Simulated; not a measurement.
# CH5AsOSi: what the fields show

| atom | x (Å) | y (Å) | z (Å) |
| --- | --- | --- | --- |
| As | -1.1713 | 1.7429 | 0.1685 |
| Si | 0.4664 | 0.0400 | 0.0369 |
| C | -0.0365 | -1.6891 | -0.2449 |
| O | 0.2783 | -1.2203 | 1.1316 |
| H | -0.5833 | 2.4609 | -1.0500 |
| H | -0.3121 | 2.5738 | 1.1248 |
| H | 1.8624 | 0.4596 | -0.2229 |
| H | 0.6636 | -2.4411 | -0.5989 |
| H | -1.0789 | -1.9728 | -0.3620 |

The calculation used RKS B3LYP-D4/def2-mTZVP.

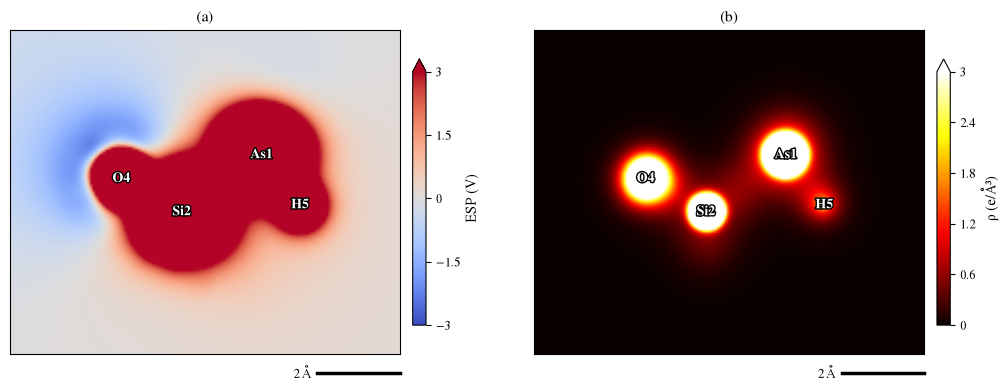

Figure 1. (a) electrostatic potential; (b) total electron density on the plane of atoms Si2, As1 and H5.

**Describe what can be read from this map.**

Atoms in the plane: As, Si, O and H. Si–O (1.68 Å): ρ at the midpoint is about 1.1 e/Å³. Si–As (2.37 Å): ρ at the midpoint is about 0.63 e/Å³. As–H (1.53 Å): ρ at the midpoint is about 1.1 e/Å³. In this plane, outside the dense part of the molecule, the potential is most negative (−2.2 V) near O4.

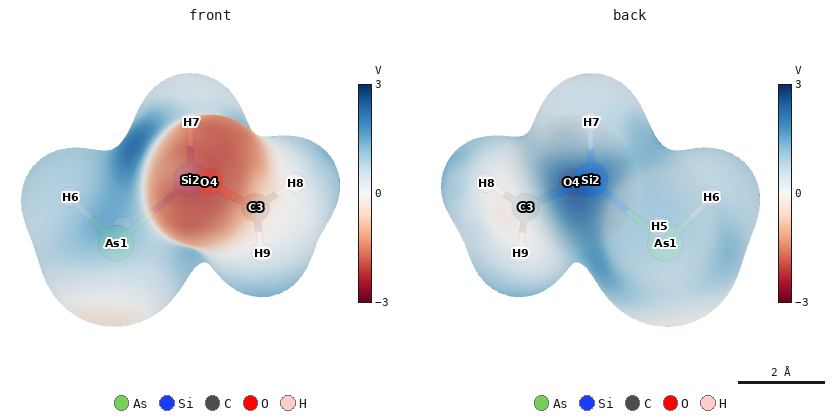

Figure 2. The electrostatic potential painted on the density surface at 0.004 e/bohr³, seen from the front and from behind; the colour scale runs from red (negative) to blue (positive).

**Which sites attract a positive test charge, and which a negative one?**

A positive charge is drawn to the negative regions and a negative charge to the positive ones. The most negative region (about −1.9 V) lies over O4, the most positive (about +2.3 V) over Si2. O4 is a likely acceptor of a hydrogen bond.

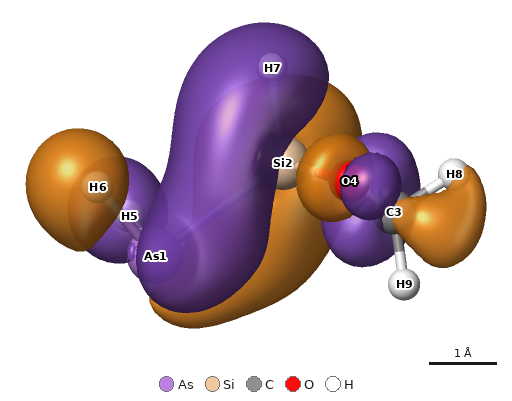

Figure 3. The LUMO at ±0.08 Å⁻³ᐟ² (orange and purple are the two phases), seen across its widest extent.

**Where does this orbital lie, and at what energy?**

Its weight (Hirshfeld) is mainly on Si2 (about 45 %), As1 (about 20 %), C3 (about 10 %) and O4 (about 10 %). Its energy is −0.84 eV.

Timing: the B3LYP-D4/def2-mTZVP relaxation behind this (9 atoms in its input) took 62 s of wall time on 2 threads of Arm Neoverse V1, with a peak memory of 0.28 GiB. Command: `dft run input.yaml --threads 2 --pin off --max-ram 3072MiB --backend cpu --events-out ev --progress --plain --runs-dir out`. The host was shared, and the program was a development build.
